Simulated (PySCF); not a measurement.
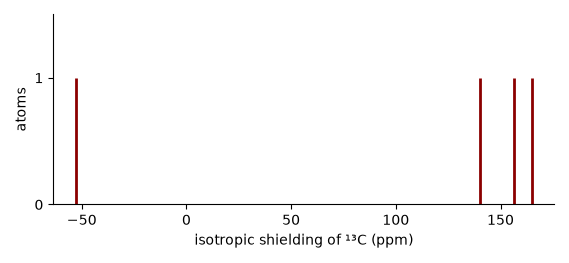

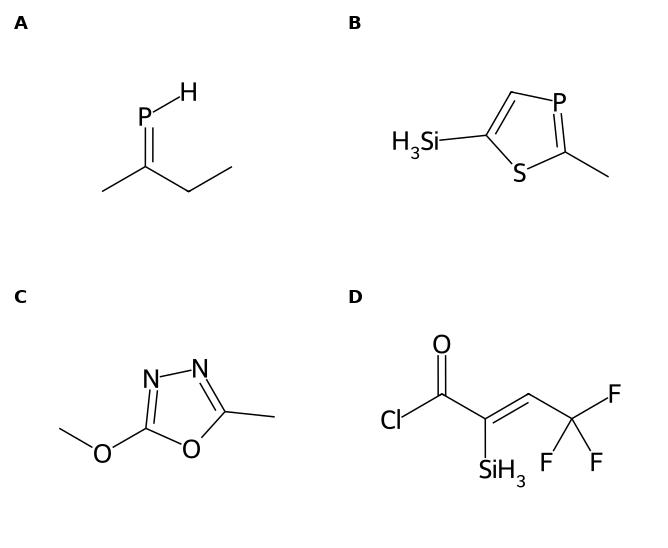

The sticks are computed shieldings of one of the molecules, for one fixed geometry (GFN2-xTB) with near-equal lines merged to their mean. Low shielding means a high chemical shift. Method: GIAO PBE0/pcSseg-1 NMR shielding, non-relativistic, gas phase (PySCF 2.14.0).

### Which molecule gives this pattern?

A, `[H]/P=C(/C)CC`. Its 4 C atoms give lines at −52.8, 140.0, 156.5, 164.9 ppm.

The geometry is semi-empirical. Around P, Si such bond lengths and angles can be off by a tenth of an ångström or more and by several degrees, and values that hang on the shape move with them.

Time and hardware: 4 timed runs behind this (PBE0/pcSseg-1 NMR shielding; inputs of 14 atoms) took 37 s to 1.8 min of wall time each, on one thread (processor not recorded).
